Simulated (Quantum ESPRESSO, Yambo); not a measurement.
# A GW chain in Yambo: SrI2 (1T monolayer), part 3 of 3

Aim: the G0W0 gap of SrI2 (1T monolayer) on PBE, step by step.

Quantum ESPRESSO 7.5 and Yambo 5.3.0; PBE and many-body steps on it, plane waves. Known limits of the many-body steps: not at the basis limit; no spin-orbit coupling.

So far. Step 3 (Bands along the symmetry lines): The gap is 4.355 eV, −0.016 eV from the run before at this level. Step 4 (Empty states on the mesh, 6×6×1 mesh, 110 bands): On this mesh the gap is 4.355 eV.

## Step 6: Screening and self-energy, 6×6×1 mesh, 110 bands, screening to 68 eV

G0W0 replaces the xc potential by the self-energy, built once from these orbitals. Only a window of levels is corrected, while the sums run over the empty bands that the input names.

This step: G0W0 on PBE, plane waves, norm-conserving pseudopotentials.

gw1.in reads:

```
HF_and_locXC
gw0
dyson
ppa
em1d
rim_cut
rim_w
RandQpts= 3000000
RandGvec= 100 RL
CUTGeo= "slab z"
RandGvecW= 9 RL
EXXRLvcs= 76 Ry
VXCRLvcs= 304 Ry
Chimod= "HARTREE"
% BndsRnXp
 1 | 110 |
%
NGsBlkXp= 5 Ry
% LongDrXp
 1 | 1 | 0 |
%
% GbndRnge
 1 | 110 |
%
DysSolver= "n"
ExtendOut
PPAPntXp= 27.21138 eV
% QPkrange
 1 | 1 | 29 | 32 |
 4 | 4 | 29 | 32 |
%
```

On the command line:

```bash
$ OMP_NUM_THREADS=1 mpirun -n 4 yambo -F gw1.in -J gw1 -C gw1 > gw1.log
```

What it wrote:

```text
 Yambo, version 5.3.0

 [02] CORE Variables Setup
 =========================

  [... cell, symmetries and grids as in the set-up ...]

  [02.05] Energies & Occupations
  ==============================

  [X] === General ===
  [X] Electronic Temperature                        :  0.000000  0.000000 [eV K]
  [X] Bosonic    Temperature                        :  0.000000  0.000000 [eV K]
  [X] Finite Temperature mode                       : no
  [X] El. density                                   :  0.17462E+24 [cm-3]
  [X] Fermi Level                                   : -2.550010 [eV]

  [X] === Gaps and Widths ===
  [X] Conduction Band Min                           :  4.354637 [eV]
  [X] Valence Band Max                              :  0.000000 [eV]
  [X] Filled Bands                                  :  30
  [X] Empty Bands                                   :   31  110
  [X] Direct Gap                                    :  4.536348 [eV]
  [X] Direct Gap localized at k                     :  1
  [X] Indirect Gap                                  :  4.354637 [eV]
  [X] Indirect Gap between kpts                     :   1   4
  [X] Last valence band width                       :  0.437953 [eV]
  [X] 1st conduction band width                     :  1.083391 [eV]

 [03] Transferred momenta grid and indexing
 ==========================================

 IBZ Q-points                                      :   7
 BZ  Q-points                                      :   36

 K/Q-points units:
 rlu = crystal or reduced units; cc = cartesian coordinates; iku = interal k-units

 Q [1]          [rlu]:  0.000000  0.000000  0.000000
 Q [2]          [rlu]: -0.17268E-16  0.16667       0.0000
 Q [3]          [rlu]: -0.34536E-16  0.33333       0.0000
 Q [4]          [rlu]:  0.51804E-16 -0.50000       0.0000
 Q [5]          [rlu]:  0.166667  0.166667  0.000000
 Q [6]          [rlu]:  0.166667  0.333333  0.000000
 Q [7]          [rlu]:  0.333333  0.333333  0.000000

 [04] Coloumb potential Random Integration (RIM)
 ===============================================

 Performing RIM of v_slab

  [04.01] RIM initialization
  ==========================

  * Diagonal components only detected *

  8 x (sBL volume)        :  0.023773 [a.u.]
  sBZ random points       :  3000000
  Points outside the sBZ  :  24000829
  RL volume               :  0.106979 [a.u.]
  Integrated volume       :  0.106975 [a.u.]

  [04.02] RIM integrals
  =====================

  Gamma point sphere radius             :  0.031101 [a.u.]
  Points outside the sphere             :  2398884
  [Int_sBZ(q=0) 1/q^2]*(Vol_sBZ)^(-1/3) =:  7.415962
                                 should be <:  7.795600

  Summary of Coulomb integrals for non-metallic bands |Q|[au] RIM/Bare

  Q [1] 0.100000E-4 0.951301 * Q [2] 0.132454 0.966683
  Q [5] 0.229417 1.014616 * Q [3] 0.264908 1.017343
  Q [6] 0.350441 1.015703 * Q [4] 0.397363 1.013611
  Q [7] 0.458835 1.010886
  Non-periodic chartesian directions : none
  Optical renormalization            :  32.12534 [au]
  Polarizability dimension           : length

 [05] Coloumb potential CutOffslab
 =================================

 Cut directionsZ
 Slab Cutoff:Z
 Symmetry test passed : yes

 [06] Dipoles
 ============

  [06.01] Setup: observables and procedures
  =========================================

  [WARNING] [x,Vnl] slows the Dipoles computation. To neglect it rename the ns.kb_pp file

 [07] Dynamic Dielectric Matrix (PPA)
 ====================================

 [WR./gw1//ndb.pp]---------------------------------------------------------------
  Brillouin Zone Q/K grids (IBZ/BZ)                :    7   36    7   36
  RL vectors                                       :  30051 [WF]
  Coulomb cutoff potential                         : slab z
  Electronic Temperature                           :  0.000000 [K]
  Bosonic    Temperature                           :  0.000000 [K]
  PPA    diel. fun.  energies                      : Perdew, Burke & Ernzerhof(X)+Perdew, Burke & Ernzerhof(C)
  wavefunctions                                    : Perdew, Burke & Ernzerhof(X)+Perdew, Burke & Ernzerhof(C)
  Global Gauge                                     : length
  X matrix size                                    :   473
  X band range                                     :    1  110
  X e/h energy range                               : -1.000000 -1.000000 [eV]
  X Time ordering                                  : R
  X Hxc Kernel                                     : HARTREE
  X Drude frequency                                :  0.000000  0.000000
  X poles                                          :  100.0000 [o/o]
  RL vectors in the sum                            :  30051
  [r,Vnl] included                                 : yes
  Field direction                                  :  0.707107E-5  0.707107E-5   0.00000
  BZ energy Double Grid                            : no
  BZ energy DbGd points                            : 0
  BZ Q point size factor                           : -1.000000
  X Optical Averaged directions                    : none

 [08] Local Exchange-Correlation + Non-Local Fock
 ================================================

 [VXC] Plane waves :  207593
 [EXS] Plane waves :  26045

 QP @ state[ 1 ] K range:  1  1
 QP @ state[ 1 ] b range:   29   32
 QP @ state[ 2 ] K range:   4   4
 QP @ state[ 2 ] b range:   29   32

 [xc] Functional : Perdew, Burke & Ernzerhof(X)+Perdew, Burke & Ernzerhof(C)
 [xc] LIBXC used to calculate xc functional
  PP Number of Atomic Species                      :  2
  NLCC RL compoments                               :  207593
  PP Number of Atomic Species                      :  2
  NLCC RL compoments                               :  207593

 [xc] E_xc :  -48.07872 [Ha]
      E_xc :  -96.15743 [Ry]

  Local XC kind (lXC) : Perdew, Burke & Ernzerhof(X)+Perdew, Burke & Ernzerhof(C)
  Non-Local XC kind (nlXC) : Hartree-Fock

  Corrections @ K [1] :  [eV]
 <29|nlXC|29> = -16.35224 -0.75419E-17 <29|lXC|29> = -13.34806 -0.18882E-15
 <30|nlXC|30> = -16.35224  0.90636E-17 <30|lXC|30> = -13.34805 -0.94408E-16
 <31|nlXC|31> = -3.759957  0.22075E-19 <31|lXC|31> = -7.320242 -0.18882E-15
 <32|nlXC|32> = -4.685412  0.35781E-18 <32|lXC|32> = -9.524307  0.18882E-15

  Corrections @ K [4] :  [eV]
 <29|nlXC|29> = -16.04531 -0.62839E-17 <29|lXC|29> = -12.82589 -0.67341E-32
 <30|nlXC|30> = -15.87500  0.41410E-17 <30|lXC|30> = -12.61979  0.14161E-15
 <31|nlXC|31> = -4.375064  0.75836E-18 <31|lXC|31> = -8.565375 -0.94408E-16
 <32|nlXC|32> = -4.174661 -0.63297E-18 <32|lXC|32> = -8.595545 -0.47204E-16

 [09] Dyson equation: Newton solver
 ==================================

  [09.01] RIM-W interpolation
  ===========================

  [WARNING] RIM-W works only for 2D semiconductors with slab cutoff
  Found compatible q grid: 2D
  q_min[ 1 ]:  0.16667      0.79374E-12   0.0000     [rlu]
   0.166667  0.083333  0.000000 [iku]
  q_min[ 2 ]:  0.17268E-16  0.16667       0.0000     [rlu]
  -0.39837E-11  0.16667       0.0000     [iku]
  G-vectors :   9
  G-vectors loaded:   61
  Number of interpolated frequencies:  2

  Evaluating coefficients q = 0
  Evaluating coefficients q = 0

  [09.02] RIM-W integrals
  =======================

  8 x (sBL volume)        :  0.023773 [a.u.]
  sBZ random points       :  3000000
  Points outside the sBZ  :  24000829
  RL volume               :  0.106979 [a.u.]
  Integrated volume       :  0.106975 [a.u.]

  [09.03] RIM integrals
  =====================

  Comparison between head Wc = W - v averages: < Wc > [au] RIM-W/RIM

   < -Wc [Q = 1] > 0.115074E-1 0.757575E-5 * < -Wc [Q = 2] > 0.003050 0.002962
   < -Wc [Q = 3] > 0.680426E-3 0.671831E-3 * < -Wc [Q = 4] > 0.253373E-3 0.251291E-3
   < -Wc [Q = 5] > 0.951320E-3 0.938134E-3 * < -Wc [Q = 6] > 0.348164E-3 0.345309E-3
   < -Wc [Q = 7] > 0.177917E-3 0.177145E-3

  Comparison between head Wc = W - v averages: < Wc > [au] RIM-W/RIM

   < -Wc [G = 1,G`=0] > 0.115074E-1 0.757575E-5 * < -Wc [G = 2,G`=0] >-0.892821E-3  0.00000
   < -Wc [G = 3,G`=0] >-0.892865E-3  0.00000 * < -Wc [G = 4,G`=0] >-0.476271E-5  0.00000
   < -Wc [G = 5,G`=0] >-0.475664E-5  0.00000 * < -Wc [G = 6,G`=0] > 0.690823E-4  0.00000
   < -Wc [G = 7,G`=0] > 0.690700E-4  0.00000 * < -Wc [G = 8,G`=0] >-0.108621E-4  0.00000
   < -Wc [G = 9,G`=0] >-0.108605E-4  0.00000

 [10] G0W0 (W PPA)
 =================

 [  GW  ] Bands range     :    1  110
 [GW/PPA] G damping       :  0.100000 [eV]

 QP @ state[ 1 ] K range:  1  1
 QP @ state[ 1 ] b range:   29   32
 QP @ state[ 2 ] K range:   4   4
 QP @ state[ 2 ] b range:   29   32

  Sc/G bands                                       :    1  110
  Sc/G damping                                     :  0.100000 ev
  Sc bands terminator                              : no
  Sx RL components                                 :  26045

  QP @ state[ 1 ] K range                          :  1  1
  QP @ state[ 1 ] b range                          :   29   32
  QP @ state[ 2 ] K range                          :   4   4
  QP @ state[ 2 ] b range                          :   29   32
  GF energies kind                                 : Perdew, Burke & Ernzerhof(X)+Perdew, Burke & Ernzerhof(C)
  GF WF`s kind                                     : Perdew, Burke & Ernzerhof(X)+Perdew, Burke & Ernzerhof(C)
  Xs energies kind                                 : Perdew, Burke & Ernzerhof(X)+Perdew, Burke & Ernzerhof(C)
  Xs WF`s kind                                     : Perdew, Burke & Ernzerhof(X)+Perdew, Burke & Ernzerhof(C)

 [14] Game Over & Game summary
```

Numbers from this step:

```
G0W0 gap on the points computed              : 6.902 eV
starting gap on the mesh                     : 4.355 eV
k of the valence top                         : 0, 0, 0
k of the conduction bottom                   : 0, 0, 0
least direct G0W0 gap on the computed points : 6.902 eV
Z at the valence top                         : 0.8307
Z at the conduction bottom                   : 0.8692
```

The gap on the mesh goes from 4.35 eV to 6.90 eV, a correction of +2.55 eV.

Limits: finite bands, cutoff and mesh; no spin-orbit coupling. v1 is the top filled band, c1 the lowest empty one. The levels before and after the correction (eV, zero at the valence-band top of each column):

```csv
,conduction bottom,valence top
Kohn-Sham,4.35,0.00
G0W0,6.90,0.00
```

```csv
,level,energy (eV)
Kohn-Sham,Γ v2-v1,0.000
Kohn-Sham,Γ c1,4.536
Kohn-Sham,Γ c2,5.175
G0W0,Γ v2-v1,0.000
G0W0,Γ c1,6.902
G0W0,Γ c2,8.287
```

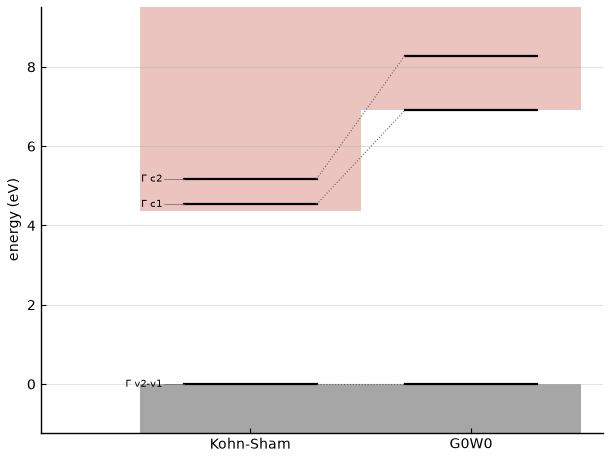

Levels before and after the correction. Shaded: valence and conduction bands.

## Step 7: Where the time went

Times are wall times on the hardware named with each run. The host was busy with other work, so they are no guide to cost.

```csv
step,time,memory (GiB)
ground state,78 s,1.1
bands along the symmetry lines,45 s,0.83
empty states on the mesh,90 s,1.5
```

## Step 8: Summary of results

```
PBE gap              : 4.35 eV, indirect
G0W0 gap on the mesh : 6.90 eV
GW settings          : 6×6×1 mesh, 110 bands, screening to 68 eV, Godby-Needs plasmon pole
known limits         : not at the basis limit; no spin-orbit coupling
```

What this shows: G0W0 moves the gap on the mesh from 4.35 eV to 6.90 eV (+2.55 eV), with Z of 0.83 and 0.87 at the edges. Only 2 of the mesh's irreducible points were corrected, so a valley elsewhere could overtake. The dearest step here is «screening and self-energy». Bands and cutoff are finite, so the gap is not at the basis limit. The miss can reach some tenths of an eV and take either sign; the mesh is an error of its own. In the G0W0 run levels were corrected at 2 k points alone, so a gap called «on the mesh» is the least over those, and an edge elsewhere would be missed. The many-body steps are scalar-relativistic: spin-orbit coupling is not in them.

[Paths, hosts, dates, memory and timing lines, banners, echoed tables and standing remarks are left out of the program output.]

[Logs are printed without paths, hosts, clocks, repeated set-up lines and the standing remarks that a program may print on its own settings, such as how far it seeks lower states.]

[Runs of the session that timed out or met a known fault of the program may be left out.]

[Hosts, paths, dates, database ids (printed as entryN), source tags and the programs' standing remarks are cut or masked in the printed files.]
